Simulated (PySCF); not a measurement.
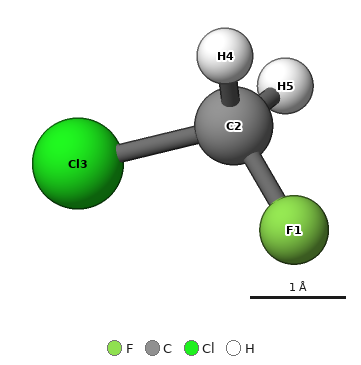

The input geometry (ball-and-stick view, seen at a tilt; atoms are numbered from 1 in the order of the input). Bond lengths as drawn: C–Cl 1.77 Å, C–F 1.34 Å and C–H 1.10 Å.

Run report: CH2ClF, NMR shielding calculation

The run: NMR shielding calculation of CH2ClF, SMILES FCCl. Method and program: GIAO WP04/pcSseg-1 NMR shielding, non-relativistic, IEF-PCM chloroform (PySCF 2.14.0).

The geometry comes from this level: PBE0-D3(BJ)/def2-SVP. It belongs to a series of runs on one base structure; here: solvent chloroform. Figures and captions count atoms from 1; the log counts them from 0 in places.

**Input file**
```
{"job": {"kind": "nmr", "xc": "WP04", "basis": "pcSseg-1", "solvent": "chloroform", "pop": false}, "charge": 0, "multiplicity": 1}
F     -0.637218     1.244748    -0.253418
C      0.072876     0.123396    -0.040546
Cl     1.814120     0.444454    -0.148088
H     -0.130524    -0.259726     0.970064
H     -0.172946    -0.624149    -0.808667
```

The first line tells a small driver script what to run in PySCF; the rest is the geometry in Å.

Machine: 1 CPU thread, shared host.

Launched with:
```bash
OMP_NUM_THREADS=1 python <driver script> task.json out
```

**The program's output**
```
coarse grid: 5040 points
cycle   1  E = -606.0818910117  dE =  2.187e-01  |g| = 7.449e-01  |ddm| = 1.851e+00
cycle   2  E = -605.9761383045  dE =  1.058e-01  |g| = 1.117e+00  |ddm| = 9.798e-01
cycle   3  E = -606.1600692265  dE = -1.839e-01  |g| = 1.066e-01  |ddm| = 5.866e-01
cycle   4  E = -606.1621692235  dE = -2.100e-03  |g| = 1.773e-02  |ddm| = 9.755e-02
cycle   5  E = -606.1622243907  dE = -5.517e-05  |g| = 4.104e-03  |ddm| = 1.944e-02
cycle   6  E = -606.1622275999  dE = -3.209e-06  |g| = 1.881e-03  |ddm| = 4.074e-03
final grid: 45304 points
cycle   7  E = -606.1901445875  dE = -2.060e-05  |g| = 5.910e-03  |ddm| = 1.098e-02
cycle   8  E = -606.1901375339  dE =  7.054e-06  |g| = 9.135e-03  |ddm| = 6.623e-03
cycle   9  E = -606.1901497639  dE = -1.223e-05  |g| = 4.106e-04  |ddm| = 4.037e-03
cycle  10  E = -606.1901497908  dE = -2.695e-08  |g| = 7.688e-05  |ddm| = 3.853e-04
cycle  11  E = -606.1901497919  dE = -1.100e-09  |g| = 3.582e-05  |ddm| = 1.064e-04
cycle  12  E = -606.1901497922  dE = -2.927e-10  |g| = 7.227e-06  |ddm| = 3.187e-05
```

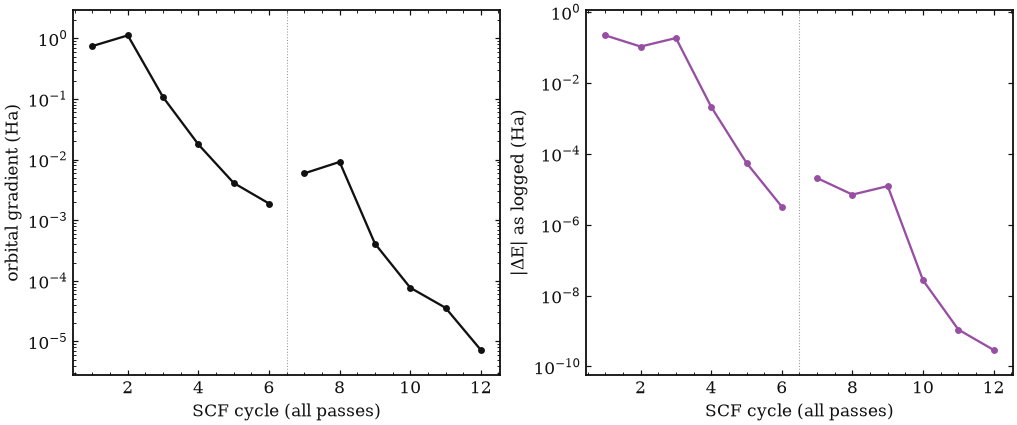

Convergence of the self-consistent field: orbital gradient and size of the energy change against the SCF cycle. The dotted line marks the change from a coarse to the final integration grid. The first 6 cycles use a coarse grid, the final grid takes over at cycle 7, and the field converges after 12 cycles in all.

```
converged SCF energy = -606.1901497922

GIAO shielding tensors (ppm)
atom      isotropic    diamagn.    paramagn.     s11        s22        s33       span
  0 F      356.678     474.305    -117.627    287.951    333.918    448.167    160.217
  1 C       72.246     242.436    -170.189     29.023     72.145    115.572     86.549
  2 Cl     728.866    1149.729    -420.863    410.445    726.213   1049.939    639.494
  3 H       25.575      27.518      -1.943     20.337     26.066     30.322      9.985
  4 H       25.577      27.497      -1.921     20.338     26.068     30.324      9.986
```

**Results in brief**

```csv
quantity,value
outcome,converged
total energy,−606.190150 hartree
HOMO,−9.96 eV
LUMO,−1.44 eV
dipole moment,2.30 D
"isotropic shielding, F",356.7 ppm
"isotropic shielding, C",72.2 ppm
"isotropic shielding, Cl",728.9 ppm
"isotropic shielding, H",25.6 ppm
wall time,1.4 s
peak memory,0.34 GiB
```

Hardware: one thread of Arm Neoverse V2. The machine was shared with other jobs.
